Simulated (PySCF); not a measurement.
**C₄H₆ClF₃Si: density, localisation and related maps**

The calculation's input:

```
{"job": {"kind": "uv", "xc": "CAM-B3LYP", "basis": "def2-SVPD", "nstates": 8, "ntriplets": 3}, "charge": 0, "multiplicity": 1}
F     -2.719329    -1.687660    -0.093915
C     -2.227849    -0.434472    -0.066597
F     -3.062782     0.310345    -0.815326
F     -2.366376    -0.000411     1.201107
Si    -0.388180    -0.350782    -0.700275
C      0.528439     1.271019    -0.281035
C      1.655706     0.453237     0.369934
Cl     2.986183     0.230257    -0.791761
C      0.921681    -0.880417     0.584127
H     -0.401374    -0.893990    -2.052839
H      0.026549     1.894183     0.458936
H      0.862839     1.914042    -1.089325
H      2.099458     0.892943     1.262655
H      1.533392    -1.755321     0.387469
H      0.547228    -0.954985     1.604932
```

Launched as:

```sh
OMP_NUM_THREADS=1 python probes_run.py task.json out
```

Geometry: GFN2-xTB.

These are results of CAM-B3LYP/def2-SVPD, SCF density, gas phase (PySCF), not measurements.

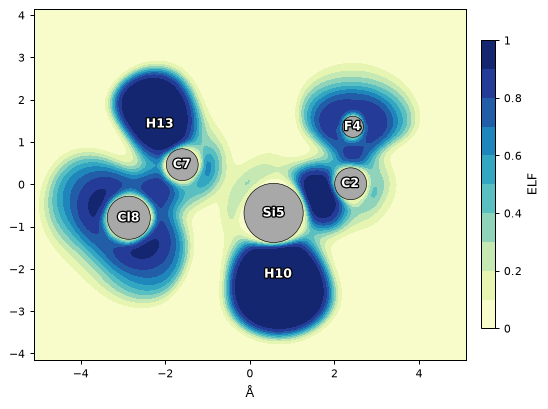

Figure 1. ELF on the plane of atoms F4, C2 and Si5. Grey discs cover the atomic cores.

> Read the bonding off the picture.

- The plane passes through C, F, Si, Cl and H nuclei.
- C–F (1.35 Å): the ELF peaks at about 0.85 between the atoms; a shared but strongly polarised pair.
- C–Cl (1.78 Å): the ELF peaks at about 0.90 between the atoms (a covalent bond).
- C–H (1.09 Å): the ELF climbs to about 1 towards the hydrogen, as it does in any bond to H; an ordinary covalent bond to hydrogen.
- Si–H (1.46 Å): the ELF climbs to about 1 towards the hydrogen.
- The ELF also peaks beside Cl8 and F4, away from the bonds: lone-pair regions.

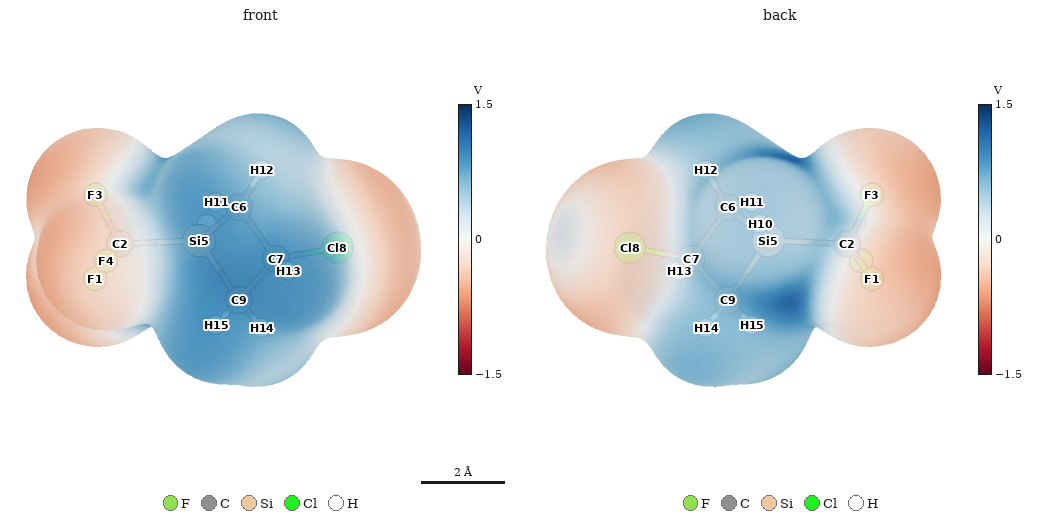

Figure 2. The electrostatic potential painted on the density surface at 0.001 e/bohr³, seen from the front and from behind; the colour scale runs from red (negative) to blue (positive).

> Where is the surface potential most negative and most positive?

The most negative region (about −0.6 V, or −14 kcal/mol for a unit charge) lies over F1, F3 and F4, the most positive (about +1.2 V, or +28 kcal/mol for a unit charge) over Si5. Cl8 shows a σ-hole: about +0.2 V at the tip opposite its bond, against about −0.2 V on its flanks.

> How polar is the molecule by this calculation?

Its dipole moment is 1.24 D.

The TDDFT CAM-B3LYP/def2-SVPD run behind this (15 atoms in its input) took 2.4 min of wall time on one thread of Arm Neoverse N1, with a peak memory of 1.1 GiB. The host was shared with other jobs, which can slow a run.
